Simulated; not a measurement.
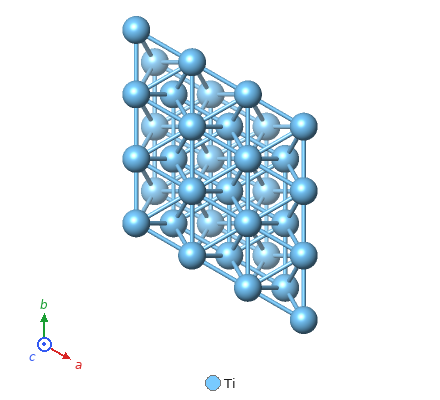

Ti (P6_3/mmc, No. 194): the input geometry of a calculation; the starting structure was generated, so it need not be a known form of this composition.

```
Ti
1.0
     2.93432    0.00000    0.00000
    -1.46716    2.54119    0.00000
     0.00000    0.00000    9.38801
Ti
4
Direct
  0.00000 0.00000 0.00000
  0.00000 0.00000 0.50000
  0.33333 0.66667 0.25000
  0.66667 0.33333 0.75000
```

**What will a dark-field STEM-like image along [001] show? Simulated incoherent Z contrast: every atom adds Z^1.7 spread by a probe of 1.17 Å full width; channelling and multiple scattering are left out. The probe carries 25 % of its weight in a tail 2.5 times as wide. The display is stretched by a gamma of 0.8; percentages refer to the linear signal.**

The columns repeat on a hexagonal net with a repeat of 2.93 Å (plane group p6mm). The brightest columns hold 2 Ti per repeat; in falling brightness follow 1 Ti (about 35 %). Brightness is counted from the darkest point of the image. The shortest distance between visible columns is 1.69 Å in projection. Along the beam the structure repeats every 9.39 Å (by the cell; the image doesn't show it).

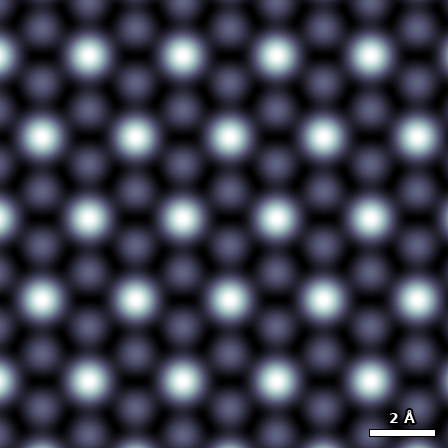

The simulated image.

The run behind this (4 atoms in its input) took 11 s of wall time on one thread of Intel Xeon Platinum 8259CL (Skylake/Cascade Lake). Launch command: `dft run input.yaml --threads 1 --pin off --max-ram 3584MiB --backend cpu --events-out ev --progress --plain --runs-dir out`. The host was shared with other jobs. The program was a development build.
